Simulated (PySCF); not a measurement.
# What a change does: excited-state calculation on C3H5B

System: C3H5B, SMILES BC1=CC1.
Method of run 1: TDDFT HF/def2-SVPD, vertical, gas phase, core orbitals frozen in the response (PySCF 2.14.0).

The geometry comes from this level: PBE0-D3(BJ)/def2-SVP. Text and figures count atoms from 1; the logs count them from 0 in places.

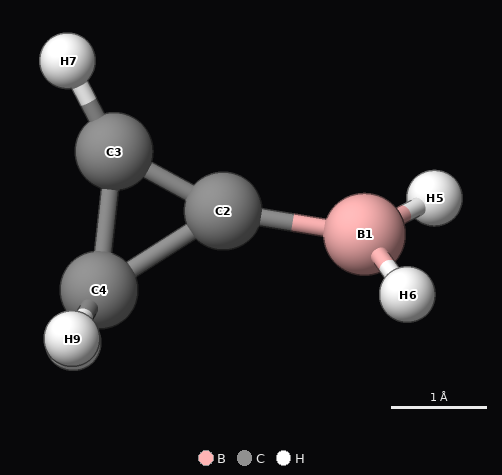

**Figure 1.** The structure (ball-and-stick view, seen at a tilt; atoms are numbered from 1 in the order of the input). Bond lengths as drawn: B–C 1.51 Å, B–H 1.21 Å, C–C 1.31 to 1.55 Å and C–H 1.09 to 1.10 Å.

## Input, run 1
```
{"job": {"kind": "uv", "xc": "HF", "basis": "def2-SVPD", "ip": true}, "charge": 0, "multiplicity": 1}
B      1.620299     0.334862    -0.250784
C      0.125452     0.297196    -0.054084
C     -1.086421     0.676856     0.263239
C     -0.997180    -0.769353     0.034175
H      2.126931     0.992867    -1.129078
H      2.317120    -0.348581     0.463023
H     -1.687931     1.475314     0.693519
H     -1.325096    -1.201649    -0.921886
H     -1.034874    -1.477123     0.878346
```

The first line tells a small driver script what to run in PySCF; the rest is the geometry in Å.

Launched with:
```bash
OMP_NUM_THREADS=1 python <driver script> task.json out
```

Hardware: 1 CPU thread, shared host.

## Output (run 1)
```
final grid: 71696 points
cycle   1  E = -140.9321282559  dE =  8.023e-01  |g| = 3.448e-01  |ddm| = 3.982e+00
cycle   2  E = -140.9805642232  dE = -4.844e-02  |g| = 1.085e-01  |ddm| = 7.323e-01
cycle   3  E = -140.9846543720  dE = -4.090e-03  |g| = 4.673e-02  |ddm| = 3.632e-01
cycle   4  E = -140.9853850396  dE = -7.307e-04  |g| = 1.004e-02  |ddm| = 1.089e-01
cycle   5  E = -140.9854239816  dE = -3.894e-05  |g| = 3.081e-03  |ddm| = 2.683e-02
cycle   6  E = -140.9854306228  dE = -6.641e-06  |g| = 1.338e-03  |ddm| = 1.064e-02
cycle   7  E = -140.9854321300  dE = -1.507e-06  |g| = 4.521e-04  |ddm| = 5.900e-03
cycle   8  E = -140.9854323695  dE = -2.395e-07  |g| = 1.526e-04  |ddm| = 2.945e-03
cycle   9  E = -140.9854323979  dE = -2.838e-08  |g| = 6.684e-05  |ddm| = 8.193e-04
cycle  10  E = -140.9854324032  dE = -5.321e-09  |g| = 2.709e-05  |ddm| = 3.389e-04
cycle  11  E = -140.9854324041  dE = -8.627e-10  |g| = 6.081e-06  |ddm| = 1.749e-04
converged SCF energy = -140.9854324041

Static polarisability (au): isotropic 48.189, principal 36.957 45.210 62.400

Singlet excitations
state   eV       nm        f      main configurations
  1   5.1640    240.1   0.08279   H->L 0.84
  2   6.1009    203.2   0.05534   H-1->L 0.71, H-1->L+3 0.09
  3   6.9372    178.7   0.06614   H->L+4 0.38, H->L+3 0.20, H->L+5 0.11
  4   7.2433    171.2   0.01737   H-2->L 0.61
  5   7.3869    167.8   0.00879   H-3->L 0.37, H-1->L+4 0.15
  6   7.4936    165.5   0.00169   H->L+1 0.60, H->L+2 0.25
  7   8.2030    151.1   0.08559   H->L+2 0.17, H-1->L+4 0.13, H->L+4 0.09
  8   8.3044    149.3   0.04056   H->L+2 0.26, H->L+3 0.22
  9   8.6004    144.2   0.02559   H->L+3 0.35, H->L+5 0.25, H->L+2 0.15
 10   8.9970    137.8   0.03815   H-1->L+1 0.60, H-1->L+2 0.21

Triplet excitations (Tamm-Dancoff, eV): 3.1096 5.2184 5.4773 6.4410
Vertical ionisation energy (delta-SCF) = 8.3855 eV
```

The input of run 2 differs as follows (lines with − go, lines with + come):
```diff
-"xc": "HF"
+"xc": "PBE"
```

What does this change do to the results?

The total energies belong to different methods, so their difference says nothing on which is more stable or more accurate. The HOMO goes from −9.66 to −6.22 eV. The LUMO goes from 1.66 to −2.88 eV. The dipole moment goes from 0.66 to 0.96 D. The lowest excitation goes from 5.16 to 3.71 eV. The strongest computed line goes from 8.20 to 6.70 eV (the strongest in each run, whichever transition that is). The method changes from HF to PBE. Exact exchange removes part of the self-interaction error of semilocal functionals, which pushes filled and empty levels apart. The SCF takes 14 iterations against 11.

## Output (run 2)
```
coarse grid: 7448 points
cycle   1  E = -141.6905145080  dE =  2.752e-01  |g| = 3.439e-01  |ddm| = 4.832e+00
cycle   2  E = -141.6398860700  dE =  5.063e-02  |g| = 5.502e-01  |ddm| = 1.352e+00
cycle   3  E = -141.7252172139  dE = -8.533e-02  |g| = 1.173e-01  |ddm| = 8.327e-01
cycle   4  E = -141.7279741295  dE = -2.757e-03  |g| = 5.670e-02  |ddm| = 2.198e-01
cycle   5  E = -141.7287353463  dE = -7.612e-04  |g| = 2.161e-02  |ddm| = 1.012e-01
cycle   6  E = -141.7288970533  dE = -1.617e-04  |g| = 4.454e-03  |ddm| = 3.856e-02
cycle   7  E = -141.7289021783  dE = -5.125e-06  |g| = 1.804e-03  |ddm| = 9.389e-03
final grid: 71696 points
cycle   8  E = -141.7612650405  dE = -1.423e-05  |g| = 9.033e-03  |ddm| = 8.298e-02
cycle   9  E = -141.7612195200  dE =  4.552e-05  |g| = 1.524e-02  |ddm| = 3.510e-02
cycle  10  E = -141.7612879745  dE = -6.845e-05  |g| = 2.341e-03  |ddm| = 2.279e-02
cycle  11  E = -141.7612895988  dE = -1.624e-06  |g| = 8.597e-04  |ddm| = 4.104e-03
cycle  12  E = -141.7612897915  dE = -1.927e-07  |g| = 9.847e-05  |ddm| = 1.204e-03
cycle  13  E = -141.7612897941  dE = -2.650e-09  |g| = 4.884e-05  |ddm| = 2.484e-04
cycle  14  E = -141.7612897947  dE = -6.344e-10  |g| = 9.176e-06  |ddm| = 7.197e-05
converged SCF energy = -141.7612897947

Static polarisability (au): isotropic 53.223, principal 39.019 47.875 72.776

Singlet excitations
state   eV       nm        f      main configurations
  1   3.7140    333.8   0.02889   H->L 0.93
  2   4.7415    261.5   0.05413   H-1->L 0.94
  3   5.6357    220.0   0.00352   H-2->L 0.93
  4   6.2055    199.8   0.01994   H->L+1 0.54, H-3->L 0.39
  5   6.3178    196.2   0.04567   H-3->L 0.39, H-1->L+1 0.31, H->L+1 0.23
  6   6.5450    189.4   0.00525   H->L+2 0.99
  7   6.7029    185.0   0.19461   H-1->L+1 0.66, H-3->L 0.17
  8   7.1537    173.3   0.00511   H->L+3 0.98
  9   7.3060    169.7   0.01667   H->L+4 0.98
 10   7.5072    165.2   0.01234   H-4->L 0.96

Triplet excitations (Tamm-Dancoff, eV): 2.9738 3.9592 4.6863 5.0604
Vertical ionisation energy (delta-SCF) = 9.3947 eV
Vertical electron affinity (delta-SCF) = 0.1492 eV
```

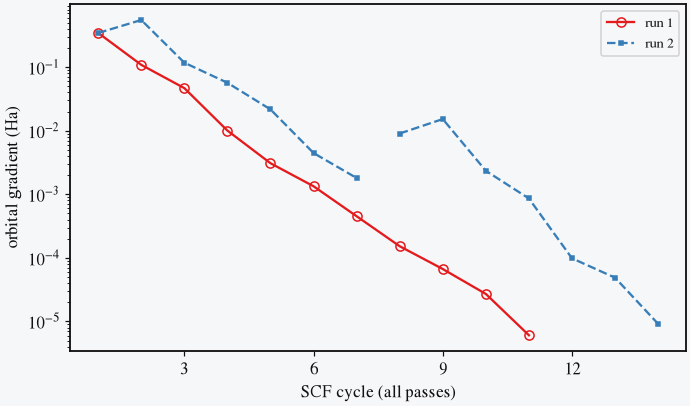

**Figure 2.** Convergence of the two runs: orbital gradient against the SCF cycle. A break in a curve parts two SCF passes (coarse and final grid). Run 1 takes 11 cycles in all, and run 2 takes 14.

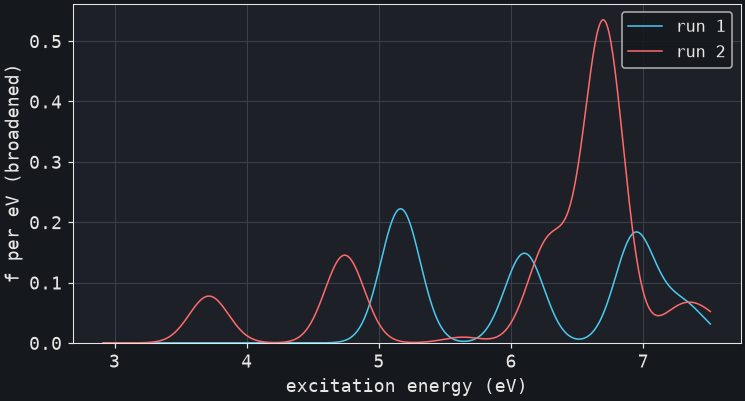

**Figure 3.** Absorption of the two runs from their computed states, each broadened by a Gaussian of 0.35 eV full width; the range ends where the shorter list of states ends.

## The two runs side by side

```csv
quantity,run 1,run 2
outcome,converged,converged
total energy (hartree),−140.985432,−141.761290
HOMO (eV),−9.66,−6.22
LUMO (eV),1.66,−2.88
dipole moment (D),0.66,0.96
lowest excitation (eV),5.16,3.71
SCF iterations,11,14
strongest computed line (eV),8.20,6.70
basis functions,120,120
wall time (shared host),2.5 s,28 s
```

Hardware used for the timed runs behind this: one thread of Arm Neoverse V2. The machines were shared with other jobs.
